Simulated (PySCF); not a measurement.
# C$_{4}$H$_{6}$F$_{2}$: one change and its effect

System: C$_{4}$H$_{6}$F$_{2}$.
Method of run 1: GIAO PBE0/6-31G* NMR shielding, non-relativistic, gas phase (PySCF 2.14.0).

The geometry comes from this level: PBE0-D3(BJ)/def2-SVP. Text and figures count atoms from 1; the logs count them from 0 in places.

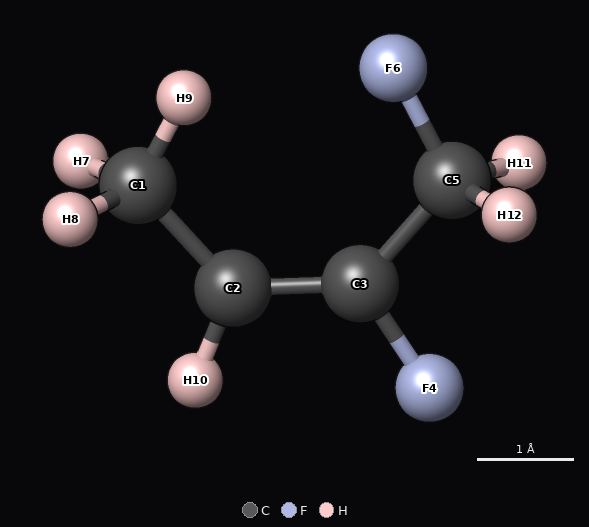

**Figure 1.** The input geometry (ball-and-stick view, seen at a tilt; atoms are numbered from 1 in the order of the input). Bond lengths as drawn: C–C 1.33 to 1.50 Å, C–F 1.35 to 1.36 Å and C–H 1.09 to 1.11 Å.

**Input file, run 1**
```
{"job": {"kind": "nmr", "xc": "PBE0", "basis": "6-31G*", "pop": true}, "charge": 0, "multiplicity": 1}
C      1.625593    -0.558693    -0.347792
C      0.591314     0.499830    -0.539981
C     -0.687538     0.486541    -0.171702
F     -1.463178     1.554970    -0.433631
C     -1.531656    -0.534010     0.525594
F     -0.862696    -1.684124     0.825930
H      2.017063    -0.897681    -1.321112
H      2.485537    -0.155312     0.211742
H      1.240008    -1.429587     0.191963
H      0.900506     1.420207    -1.048680
H     -2.395515    -0.774057    -0.120671
H     -1.929267    -0.090969     1.456643
```

The first line tells a small driver script what to run in PySCF; the rest is the geometry in Å.

Launched with:
```bash
OMP_NUM_THREADS=1 python <driver script> task.json out
```

Hardware: 1 CPU thread, shared host.

**Output (run 1)**
```
coarse grid: 10240 points
cycle   1  E = -355.2413048610  dE =  6.603e-01  |g| = 6.492e-01  |ddm| = 3.102e+00
cycle   2  E = -355.1635259026  dE =  7.778e-02  |g| = 9.206e-01  |ddm| = 1.135e+00
cycle   3  E = -355.3167146767  dE = -1.532e-01  |g| = 9.905e-02  |ddm| = 7.237e-01
cycle   4  E = -355.3188866944  dE = -2.172e-03  |g| = 3.829e-02  |ddm| = 1.271e-01
cycle   5  E = -355.3191859735  dE = -2.993e-04  |g| = 1.153e-02  |ddm| = 3.799e-02
cycle   6  E = -355.3192162814  dE = -3.031e-05  |g| = 2.431e-03  |ddm| = 1.231e-02
cycle   7  E = -355.3192176711  dE = -1.390e-06  |g| = 4.124e-04  |ddm| = 2.332e-03
final grid: 100272 points
cycle   8  E = -355.2969385173  dE = -2.278e-05  |g| = 8.475e-03  |ddm| = 1.762e-02
cycle   9  E = -355.2969280201  dE =  1.050e-05  |g| = 1.164e-02  |ddm| = 1.541e-02
cycle  10  E = -355.2969543291  dE = -2.631e-05  |g| = 9.298e-04  |ddm| = 8.574e-03
cycle  11  E = -355.2969544997  dE = -1.706e-07  |g| = 1.634e-04  |ddm| = 8.533e-04
cycle  12  E = -355.2969545033  dE = -3.654e-09  |g| = 8.564e-05  |ddm| = 1.748e-04
cycle  13  E = -355.2969545047  dE = -1.384e-09  |g| = 2.543e-05  |ddm| = 8.748e-05
cycle  14  E = -355.2969545048  dE = -1.476e-10  |g| = 6.864e-06  |ddm| = 2.764e-05
converged SCF energy = -355.2969545048

GIAO shielding tensors (ppm)
atom      isotropic    diamagn.    paramagn.     s11        s22        s33       span
  0 C      184.508     249.389     -64.881    172.903    188.195    192.426     19.523
  1 C       93.764     255.980    -162.216     10.178    105.259    165.855    155.678
  2 C       46.824     248.131    -201.308    -40.413     86.437     94.447    134.860
  3 F      315.107     472.049    -156.942    242.213    320.511    382.597    140.383
  4 C      116.647     241.720    -125.073     85.447     96.211    168.283     82.836
  5 F      444.948     472.481     -27.533    414.084    441.149    479.609     65.526
  6 H       30.522      29.013       1.508     26.628     28.252     36.685     10.057
  7 H       30.555      29.217       1.338     26.610     28.323     36.733     10.123
  8 H       29.667      30.436      -0.768     23.703     30.748     34.551     10.848
  9 H       26.822      30.038      -3.216     24.109     26.787     29.570      5.461
 10 H       26.975      26.898       0.077     23.224     27.308     30.394      7.169
 11 H       26.955      27.149      -0.194     23.259     27.258     30.350      7.091
```

The input of run 2 differs as follows (lines with − go, lines with + come):
```diff
-"basis": "6-31G*"
+"basis": "cc-pVDZ"
```

How does run 2 compare with run 1?

The total energy of run 2 is 18.2 kcal/mol lower, which measures the change of settings and not a stability. The HOMO goes from −6.81 to −6.92 eV. The LUMO goes from 0.95 to 0.76 eV. The dipole moment goes from 0.05 to 0.09 D. Of all shieldings, the largest change is that of F4, by −4.0 ppm. The number of SCF iterations is the same. The basis functions go from 96 to 114.

**Output (run 2)**
```
coarse grid: 10240 points
cycle   1  E = -355.2453197809  dE =  6.934e-01  |g| = 6.350e-01  |ddm| = 6.098e+00
cycle   2  E = -355.1662340357  dE =  7.909e-02  |g| = 9.087e-01  |ddm| = 1.982e+00
cycle   3  E = -355.3169248494  dE = -1.507e-01  |g| = 9.542e-02  |ddm| = 1.192e+00
cycle   4  E = -355.3188643782  dE = -1.940e-03  |g| = 4.224e-02  |ddm| = 1.966e-01
cycle   5  E = -355.3192359176  dE = -3.715e-04  |g| = 1.054e-02  |ddm| = 6.432e-02
cycle   6  E = -355.3192601885  dE = -2.427e-05  |g| = 2.976e-03  |ddm| = 2.039e-02
cycle   7  E = -355.3192623066  dE = -2.118e-06  |g| = 3.745e-04  |ddm| = 4.643e-03
final grid: 100272 points
cycle   8  E = -355.3260100970  dE = -2.486e-05  |g| = 7.920e-03  |ddm| = 5.021e-02
cycle   9  E = -355.3260012995  dE =  8.798e-06  |g| = 1.069e-02  |ddm| = 2.723e-02
cycle  10  E = -355.3260245218  dE = -2.322e-05  |g| = 1.003e-03  |ddm| = 1.474e-02
cycle  11  E = -355.3260247099  dE = -1.882e-07  |g| = 1.786e-04  |ddm| = 1.718e-03
cycle  12  E = -355.3260247144  dE = -4.470e-09  |g| = 8.611e-05  |ddm| = 3.049e-04
cycle  13  E = -355.3260247158  dE = -1.418e-09  |g| = 2.498e-05  |ddm| = 1.388e-04
cycle  14  E = -355.3260247160  dE = -1.447e-10  |g| = 7.129e-06  |ddm| = 4.271e-05
converged SCF energy = -355.3260247160

GIAO shielding tensors (ppm)
atom      isotropic    diamagn.    paramagn.     s11        s22        s33       span
  0 C      186.714     247.677     -60.963    174.874    190.108    195.159     20.285
  1 C       92.110     256.983    -164.873      5.158    104.295    166.878    161.720
  2 C       43.294     254.664    -211.370    -46.865     83.214     93.534    140.399
  3 F      311.110     472.304    -161.194    239.536    318.826    374.969    135.432
  4 C      118.732     243.500    -124.768     85.351     98.278    172.568     87.217
  5 F      444.268     473.309     -29.041    415.372    435.513    481.918     66.546
  6 H       29.888      28.468       1.420     25.921     27.469     36.273     10.352
  7 H       29.921      28.858       1.062     25.910     27.528     36.325     10.415
  8 H       28.885      31.682      -2.797     22.873     29.922     33.860     10.987
  9 H       26.158      31.355      -5.196     23.643     25.758     29.074      5.431
 10 H       26.427      27.518      -1.091     22.802     26.641     29.839      7.037
 11 H       26.408      28.008      -1.600     22.838     26.591     29.793      6.956
```

**The two runs side by side**

```csv
quantity,run 1,run 2
outcome,converged,converged
total energy (hartree),−355.296955,−355.326025
HOMO (eV),−6.81,−6.92
LUMO (eV),0.95,0.76
dipole moment (D),0.05,0.09
shielding of C1 (ppm),184.5,186.7
shielding of C2 (ppm),93.8,92.1
shielding of C3 (ppm),46.8,43.3
shielding of F4 (ppm),315.1,311.1
shielding of C5 (ppm),116.6,118.7
shielding of F6 (ppm),444.9,444.3
shielding of H9 (ppm),29.7,28.9
SCF iterations,14,14
basis functions,96,114
wall time (shared host),6.9 s,10 s
```

Hardware for the timed runs behind this: one thread of Arm Neoverse V2. The machines were shared with other jobs.
